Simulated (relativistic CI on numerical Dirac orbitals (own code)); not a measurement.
Relativistic CI calculation, with input and output: Pt²⁺

- system: Pt²⁺.
- method: Dirac-Coulomb-Breit CI, KLI orbitals optimised for each configuration, model QED (radiative potential, 1s self-energy scaled to tabulated hydrogen-like ionisation energies), valence Slater integrals scaled by 0.7, Kramers-Heisenberg scattering through one core-hole configuration in a parametric crystal field (relativistic CI on numerical Dirac orbitals, in-house)

**The input**
```
atom Pt  Z=78  charge=2  electrons=76
nucleus A=195  rms_radius_fm=5.4270
hamiltonian dirac-coulomb  breit=on  qed=on  c_scale=1
orbitals kli  potential=per-configuration
slater_scale 0.7
correlation none
mixing on
configurations
  [Xe] 4f14 5d8
  [He] 2s2 2p5 3s2 3p6 3d10 4s2 4p6 4d10 4f14 5s2 5p6 5d9
end
rixs L2,3 T=10 core_hole_width=5
crystal_field D3d 10Dq=19650 Dsigma=-170 Dtau=220
```

The run was one of a batch that the task file lists, launched with:
```bash
python <driver script> task.json out
```

The program writes its results to a structured record and prints no log; tables and figures of this report are taken from that record.

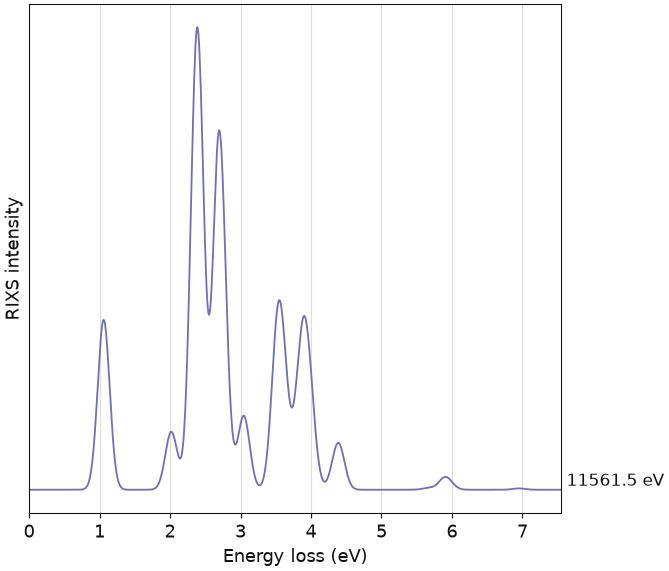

*Resonant inelastic X-ray scattering at the L₂,₃ edge of Pt²⁺, [Xe] 4f¹⁴ 5d⁸, in a field of D3d symmetry with 10Dq = 19,650, Dσ = −170, Dτ = 220 cm⁻¹, for one incident energy; the elastic line is left out and the lowest final levels are broadened by a Gaussian of 0.2 eV. Computed by the Kramers–Heisenberg formula on Dirac–Coulomb–Breit multiplets, Slater integrals scaled by 0.7, 10 K, core-hole width 5 eV, all polarisations summed.*

At 11561.5 eV the curve peaks at 1.1, 2.0, 2.4, 2.7, 3.0, 3.6, 3.9 and 4.4 eV; among the strongest single levels are 2.69 eV (E, S = 0.9, 100 %), 2.36 eV (E, S = 1.0, 73 %) and 2.42 eV (A₂, S = 1.0, 57 %). Percentages refer to the strongest inelastic level of all.

**Summary**

| quantity | value |
| --- | --- |
| outcome | converged |
| hardware | 1 CPU thread, shared host |

**Remarks**

Caveats: free-ion energies: absolute edge positions are off by a few eV from solids; atomic spin-orbit and Slater integrals without covalency; the configuration is the one typed, which at low charge need not be the free ion's ground configuration.
